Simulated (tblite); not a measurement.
**Geometry relaxation of C₅H₇BrN₂Si (part 1 of 2)**

- system: C₅H₇BrN₂Si
- method: GFN2-xTB geometry optimisation, gas phase (tblite 0.8.0)

It belongs to a series of runs on one base structure; here: H on C replaced by N-pyrrolyl.

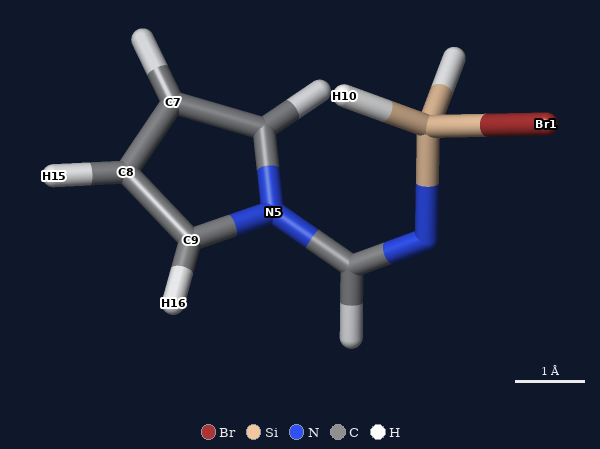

The input geometry (stick view, seen at a tilt; atoms are numbered from 1 in the order of the input). Bond lengths as drawn: Br–Si 2.30 Å, C–C 1.39 to 1.40 Å, C–H 1.07 to 1.11 Å, C–N 1.30 to 1.42 Å, H–Si 1.47 to 1.48 Å and N–Si 1.76 Å.

Input file
```
{"job": {"kind": "relax", "xc": "GFN2-xTB", "basis": "xTB"}, "charge": 0, "multiplicity": 1}
Br     4.447000    -0.637800     0.958300
Si     2.343400    -0.045900     0.256400
N      1.609600    -1.557200    -0.276800
C      0.311900    -1.584500    -0.384600
N     -0.529100    -0.487700    -0.056700
C     -0.505500     0.771800    -0.529400
C     -1.533200     1.493000     0.077500
C     -2.194800     0.629100     0.942300
C     -1.544700    -0.610700     0.828500
H      1.628200     0.648700     1.331700
H      2.580100     0.921300    -0.838300
H     -0.139000    -2.539300    -0.716100
H      0.216700     1.128500    -1.240800
H     -1.787800     2.529000    -0.070400
H     -3.058500     0.838000     1.578300
H     -1.851800    -1.487100     1.396300
```

The first line tells a small driver script what to run in tblite; the rest is the geometry in Å.

Hardware: 1 CPU thread, shared host.

Command:
```bash
OMP_NUM_THREADS=1 python <driver script> task.json out
```

Output
```
step      E/eV     max force
  0    -706.62041    2.947
  1    -706.83170    2.436
  2    -706.91489    0.756
  3    -706.97283    0.826
  4    -707.01432    0.563
  5    -707.03194    0.401
  6    -707.05398    0.428
  7    -707.07018    0.406
  8    -707.08869    0.315
  9    -707.09809    0.247
 10    -707.10571    0.234
 11    -707.11218    0.275
 12    -707.11950    0.253
 13    -707.12803    0.287
 14    -707.13701    0.282
 15    -707.14621    0.223
 16    -707.15556    0.304
 17    -707.16269    0.299
 18    -707.16778    0.201
 19    -707.17224    0.164
 20    -707.17659    0.169
 21    -707.18089    0.168
 22    -707.18420    0.112
 23    -707.18646    0.123
 24    -707.18877    0.115
 25    -707.19181    0.152
 26    -707.19539    0.181
 27    -707.19911    0.152
 28    -707.20270    0.151
 29    -707.20632    0.162
 30    -707.21046    0.178
 31    -707.21541    0.186
 32    -707.22161    0.215
 33    -707.23016    0.260
 34    -707.24112    0.387
 35    -707.25252    0.390
 36    -707.26348    0.261
 37    -707.27491    0.292
 38    -707.28789    0.334
 39    -707.30268    0.317
 40    -707.31452    0.309
 41    -707.30881    0.521
 42    -707.32771    0.193
 43    -707.33130    0.141
 44    -707.33931    0.135
 45    -707.34135    0.137
 46    -707.34329    0.075
 47    -707.34426    0.102
 48    -707.34577    0.091
 49    -707.34693    0.085
 50    -707.34799    0.072
 51    -707.34894    0.105
 52    -707.34990    0.117
 53    -707.35090    0.096
 54    -707.35185    0.067
 55    -707.35303    0.085
 56    -707.35418    0.100
 57    -707.35578    0.116
 58    -707.35724    0.099
 59    -707.35840    0.070
 60    -707.35918    0.063
 61    -707.35986    0.059
 62    -707.36052    0.059
 63    -707.36121    0.057
 64    -707.36188    0.072
 65    -707.36250    0.061
 66    -707.36310    0.054
 67    -707.36382    0.059
 68    -707.36451    0.060
 69    -707.36508    0.058
 70    -707.36557    0.072
 71    -707.36617    0.072
 72    -707.36688    0.070
 73    -707.36744    0.052
 74    -707.36772    0.045
 75    -707.36789    0.037
 76    -707.36807    0.032
 77    -707.36831    0.037
 78    -707.36853    0.036
 79    -707.36865    0.019
 80    -707.36872    0.025
 81    -707.36879    0.024
 82    -707.36888    0.021
 83    -707.36899    0.021
 84    -707.36908    0.016
 85    -707.36917    0.023
 86    -707.36923    0.014
 87    -707.36926    0.012
 88    -707.36928    0.010
```

Trajectory as extended XYZ (Å, eV, eV/Å), 14 of the 89 frames kept, from step=0 to step=88
```
16
Properties=species:S:1:pos:R:3:forces:R:3 step=0 energy=-706.62041
Br    4.4470   -0.6378    0.9583   -1.0660   0.2110  -0.2920
Si    2.3434   -0.0459    0.2564    0.8630  -0.2770  -0.0700
N     1.6096   -1.5572   -0.2768   -2.7420   1.0700  -0.1430
C     0.3119   -1.5845   -0.3846    2.5100   0.3560   0.3250
N    -0.5291   -0.4877   -0.0567    0.3280  -2.1040  -0.1640
C    -0.5055    0.7718   -0.5294   -0.5510   1.7010   0.1610
C    -1.5332    1.4930    0.0775    0.8560  -0.0010  -0.6700
C    -2.1948    0.6291    0.9423    0.1880  -1.5990   0.3590
C    -1.5447   -0.6107    0.8285   -1.9750   0.9660   0.9620
H     1.6282    0.6487    1.3317    0.3010  -0.2410   0.0000
H     2.5801    0.9213   -0.8383    0.0430  -0.4400   0.2530
H    -0.1390   -2.5393   -0.7161    0.0020   0.6920   0.3890
H     0.2167    1.1285   -1.2408   -0.1570  -0.2030  -0.0160
H    -1.7878    2.5290   -0.0704    0.1810  -0.1680  -0.1620
H    -3.0585    0.8380    1.5783    0.6220  -0.1100  -0.3810
H    -1.8518   -1.4871    1.3963    0.5970   0.1460  -0.5500
16
Properties=species:S:1:pos:R:3:forces:R:3 step=7 energy=-707.07018
Br    4.3649   -0.6517    0.9453   -0.0190  -0.1300   0.0250
Si    2.3765   -0.0187    0.2534    0.2170  -0.0210  -0.0950
N     1.5635   -1.4298   -0.3022    0.3960   0.0750  -0.0450
C     0.3216   -1.5272   -0.3497   -0.2600  -0.2670  -0.1620
N    -0.5799   -0.5212   -0.0693   -0.1250   0.0660   0.1250
C    -0.5051    0.7781   -0.5009   -0.0960  -0.0080  -0.0020
C    -1.5115    1.4849    0.0749   -0.1980  -0.0290   0.1550
C    -2.2012    0.6008    0.9398   -0.0590  -0.0850   0.0200
C    -1.6219   -0.6269    0.8173   -0.0500   0.0850   0.0060
H     1.6964    0.6115    1.3536   -0.0110   0.1680   0.3430
H     2.6109    0.8800   -0.8462    0.1480   0.1890  -0.2320
H    -0.1298   -2.4729   -0.6443   -0.0350  -0.1460   0.1530
H     0.1930    1.0849   -1.2457    0.1270  -0.0290  -0.1420
H    -1.7538    2.5121   -0.0989    0.0280   0.0740   0.0030
H    -3.0301    0.8445    1.5729   -0.0190   0.0260   0.0080
H    -1.8012   -1.5394    1.3559   -0.0430   0.0320  -0.1600
16
Properties=species:S:1:pos:R:3:forces:R:3 step=14 energy=-707.13701
Br    4.3311   -0.7387    0.9491    0.1120  -0.1190  -0.0090
Si    2.4090    0.0470    0.2258   -0.0690  -0.1420  -0.1150
N     1.5632   -1.3466   -0.3418    0.0360  -0.0850  -0.0100
C     0.3245   -1.5265   -0.3448   -0.1440   0.0600   0.1430
N    -0.6060   -0.5334   -0.0744   -0.0940   0.0410  -0.0110
C    -0.5349    0.7650   -0.5059    0.0010   0.0910   0.0160
C    -1.5336    1.4810    0.0785    0.0050  -0.0270   0.0730
C    -2.2304    0.5974    0.9398   -0.0020  -0.0920   0.0280
C    -1.6496   -0.6281    0.8079   -0.1140  -0.1420  -0.0390
H     1.8006    0.6360    1.4072   -0.0020   0.1310  -0.0490
H     2.7014    0.9237   -0.8909    0.0590   0.0810   0.0350
H    -0.1113   -2.5162   -0.5325    0.2110   0.1780   0.0590
H     0.1740    1.0494   -1.2507    0.0870   0.0850  -0.1170
H    -1.7472    2.5193   -0.0788   -0.0160  -0.0110  -0.0110
H    -3.0520    0.8470    1.5851    0.0530  -0.0280  -0.0830
H    -1.8464   -1.5672    1.2826   -0.1240  -0.0190   0.0900
16
Properties=species:S:1:pos:R:3:forces:R:3 step=20 energy=-707.17659
Br    4.3176   -0.8505    0.9255    0.1330  -0.0890  -0.0240
Si    2.4544    0.0589    0.1873   -0.0880   0.1000  -0.0040
N     1.5612   -1.3061   -0.3576   -0.0130   0.0800   0.0900
C     0.3242   -1.5065   -0.3065    0.0740  -0.0160  -0.0080
N    -0.6382   -0.5403   -0.0875    0.0690  -0.0530  -0.0170
C    -0.5526    0.7681   -0.5066    0.0150  -0.0390   0.0740
C    -1.5461    1.4759    0.0953    0.0260   0.0180  -0.0580
C    -2.2538    0.5791    0.9342   -0.0630   0.0140  -0.0360
C    -1.6998   -0.6527    0.7802    0.0260   0.0190  -0.0310
H     1.8967    0.7058    1.3746   -0.0010   0.0100  -0.1550
H     2.7968    0.9826   -0.8831    0.0160  -0.0770   0.0410
H    -0.0439   -2.5270   -0.4200   -0.0990   0.0420   0.0170
H     0.1589    1.0578   -1.2592   -0.0780  -0.0180   0.1490
H    -1.7638    2.5153   -0.0471    0.0000   0.0080   0.0000
H    -3.0735    0.8323    1.5729   -0.0920  -0.0040   0.0210
H    -1.9457   -1.5838    1.2536    0.0760   0.0060  -0.0600
16
Properties=species:S:1:pos:R:3:forces:R:3 step=27 energy=-707.19911
Br    4.3474   -0.9378    0.8715   -0.1140   0.0940  -0.0340
Si    2.4977    0.0657    0.1708    0.0420   0.0070   0.0200
N     1.5609   -1.2839   -0.3244    0.0470  -0.0190   0.0240
C     0.3270   -1.4926   -0.2629    0.0300   0.0130  -0.0970
N    -0.6463   -0.5370   -0.0757    0.0780   0.0750   0.0600
C    -0.5576    0.7741   -0.4698    0.0040   0.0670  -0.0530
C    -1.5740    1.4723    0.0994    0.0350   0.0290   0.0560
C    -2.2992    0.5636    0.9117   -0.0180  -0.0030   0.0180
C    -1.7254   -0.6596    0.7644   -0.0460  -0.0370  -0.0420
H     1.9290    0.7846    1.3068    0.0920  -0.0450  -0.0040
H     2.8763    0.9796   -0.8937    0.0090  -0.1070  -0.0480
H    -0.0484   -2.5107   -0.3575   -0.0180  -0.0570   0.0340
H     0.1623    1.0754   -1.2013    0.0960   0.0460   0.0100
H    -1.7703    2.5172   -0.0324   -0.0690  -0.0040  -0.0020
H    -3.1285    0.8034    1.5428   -0.1170   0.0010  -0.0090
H    -1.9586   -1.6054    1.2062   -0.0510  -0.0600   0.0680
16
Properties=species:S:1:pos:R:3:forces:R:3 step=34 energy=-707.24112
Br    4.3603   -1.0319    0.7678    0.0670   0.0510   0.1230
Si    2.5594    0.0763    0.1076    0.3570  -0.1430   0.0400
N     1.5732   -1.2655   -0.2693   -0.0520  -0.0240  -0.1600
C     0.3378   -1.4530   -0.1955   -0.0370   0.0150   0.1470
N    -0.6283   -0.4968   -0.0112   -0.1300   0.0790  -0.0100
C    -0.5508    0.8257   -0.3770   -0.0240   0.0690   0.1480
C    -1.6265    1.4775    0.1418   -0.1030  -0.0280  -0.0270
C    -2.3990    0.5224    0.8641    0.0120   0.0330  -0.1170
C    -1.7782   -0.6794    0.7228   -0.0010   0.0500   0.0420
H     2.1050    0.9017    1.2124    0.0030   0.0300   0.0570
H     3.0431    0.8469   -1.0169   -0.1390   0.0560  -0.1740
H    -0.0502   -2.4683   -0.2139   -0.0160  -0.1420  -0.0610
H     0.2396    1.1664   -1.0195   -0.0920   0.0370   0.0800
H    -1.8704    2.5148    0.0102    0.0360  -0.0590   0.0200
H    -3.3093    0.7161    1.4055    0.1560  -0.0280  -0.1030
H    -2.0132   -1.6440    1.1271   -0.0390   0.0030  -0.0050
16
Properties=species:S:1:pos:R:3:forces:R:3 step=41 energy=-707.30881
Br    4.5324   -1.1284    0.7223   -0.1180   0.0810  -0.0230
Si    2.7778    0.0046   -0.0367   -0.2380  -0.1020  -0.0920
N     1.5858   -1.2135   -0.2115    0.2020   0.0190   0.1270
C     0.3574   -1.3689   -0.0241    0.0510   0.0440  -0.0890
N    -0.5962   -0.4021    0.1769   -0.4680  -0.1010   0.1020
C    -0.5418    0.9542   -0.0971   -0.2590  -0.0330   0.0270
C    -1.7629    1.4939    0.1996    0.1180  -0.2930   0.0490
C    -2.5964    0.4414    0.6944    0.0940   0.1330   0.0180
C    -1.8670   -0.7039    0.6567    0.2590   0.2080  -0.0450
H     2.4841    1.0312    0.9674    0.1260  -0.1020  -0.1190
H     3.1476    0.5128   -1.3535   -0.0480  -0.0330   0.1500
H    -0.0659   -2.3873   -0.0326    0.1710   0.2890   0.0170
H     0.3373    1.4154   -0.5355   -0.3920  -0.2560   0.2280
H    -2.0664    2.5198    0.0922    0.1180  -0.1020  -0.0220
H    -3.6130    0.5384    1.0459    0.2660   0.0210  -0.1350
H    -2.1205   -1.6987    0.9918    0.1150   0.2270  -0.1930
16
Properties=species:S:1:pos:R:3:forces:R:3 step=47 energy=-707.34426
Br    4.5217   -1.1518    0.7167    0.0170  -0.0060  -0.0030
Si    2.8001    0.0006   -0.0640   -0.0840   0.0550  -0.0180
N     1.5908   -1.1909   -0.1945    0.0060   0.0210   0.0610
C     0.3638   -1.3427   -0.0039   -0.0330  -0.0400   0.0240
N    -0.6155   -0.4015    0.1924   -0.0140  -0.0370  -0.0140
C    -0.5682    0.9484   -0.0704    0.0170  -0.0070   0.0310
C    -1.7830    1.4859    0.2116    0.0270   0.0290   0.0330
C    -2.6184    0.4375    0.6840    0.0130  -0.0180   0.0110
C    -1.8819   -0.7014    0.6502    0.0170  -0.0210  -0.0440
H     2.5722    1.0452    0.9267    0.0240   0.0260  -0.0240
H     3.1688    0.4922   -1.3794   -0.0220  -0.0170   0.0090
H    -0.0339   -2.3600    0.0147   -0.0070  -0.0340  -0.0110
H     0.3134    1.4072   -0.4688    0.0170  -0.0060  -0.0040
H    -2.0598    2.5132    0.1010   -0.0310   0.0740  -0.0130
H    -3.6383    0.5284    1.0041    0.0480   0.0190  -0.0200
H    -2.1393   -1.7014    0.9355    0.0020  -0.0370  -0.0170
```

Run time: the GFN2-xTB geometry optimisation behind this (16 atoms in its input) took 1.4 s of wall time on one thread of Arm Neoverse N1, with a peak memory of 0.18 GiB. The machine was shared with other jobs.
